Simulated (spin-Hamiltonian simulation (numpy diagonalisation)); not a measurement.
# Angular dependence of the EPR lines of Eu²⁺

Each point is a computed resonance of Eu²⁺ at 34 GHz for one direction of the field in the zx plane; larger points absorb more strongly. Spin S = 7/2; g = 1.9937; D = 125 MHz; E = 12.5 MHz. Nuclei are left out.

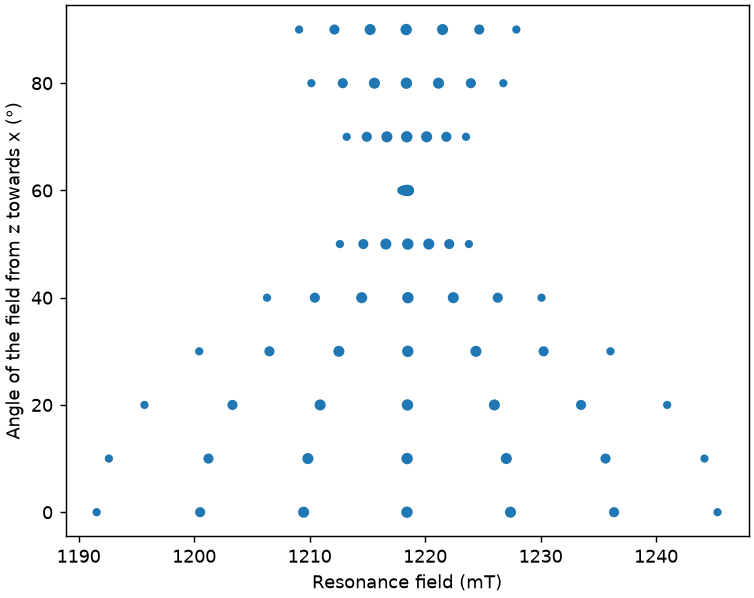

A spin of 7/2 has seven allowed transitions in a strong field. With the field along z the lines run from 1191.6 to 1245.3 mT.
